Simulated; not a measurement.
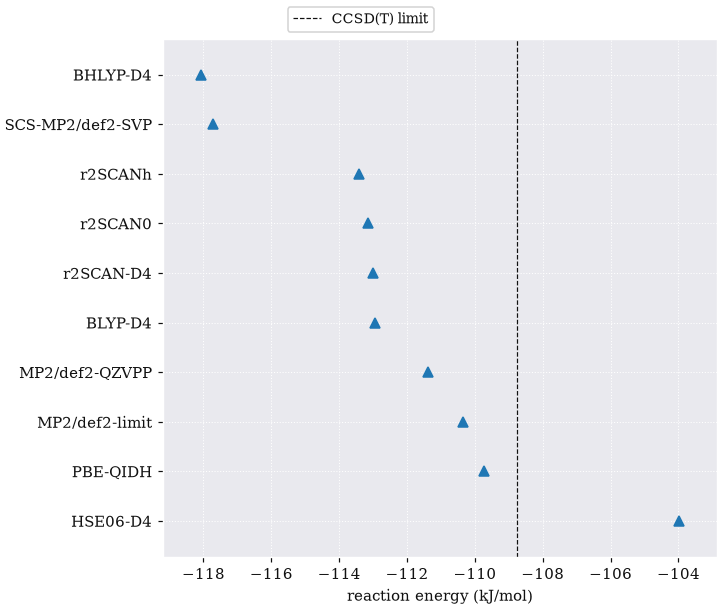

Electronic reaction energy of CH₇FOSi₂ (C[SiH](F)[SiH2]O) + H₂O (O) → Si₂H₅O₂F (O[SiH2][SiH](O)F) + CH₄ (C) (SMILES in brackets) at several levels (functionals in def2-TZVPP unless a basis is named), isolated molecules at PBE0-D4 triple-zeta geometries, minima by their frequencies, no zero-point or thermal terms. The line is frozen-core CCSD(T) at the basis limit (MP2 extrapolated from triple and quadruple zeta, plus CCSD(T) less MP2 in a smaller set). PBE-QIDH holds a correlation term that converges slowly with the basis, so part of the distance to the limit is basis error. No dispersion term is added to r2SCANh, r2SCAN0 and PBE-QIDH. The distance of SCS-MP2/def2-SVP and MP2/def2-QZVPP to the limit includes basis error.

**What range do the values span, the line included?**

From −118.1 kJ/mol (BHLYP-D4) to −104.0 kJ/mol (HSE06-D4).

**Give the values.**

```tsv
level	kJ/mol	less CCSD(T) limit
BHLYP-D4	−118.1	−9.3
SCS-MP2/def2-SVP	−117.7	−8.9
r2SCANh	−113.4	−4.6
r2SCAN0	−113.2	−4.4
r2SCAN-D4	−113.0	−4.3
BLYP-D4	−112.9	−4.2
MP2/def2-QZVPP	−111.4	−2.6
MP2/def2-limit	−110.4	−1.6
PBE-QIDH	−109.7	−1.0
HSE06-D4	−104.0	4.8
CCSD(T) limit	−108.8	0.0
```

Note: one conformer of each flexible molecule.
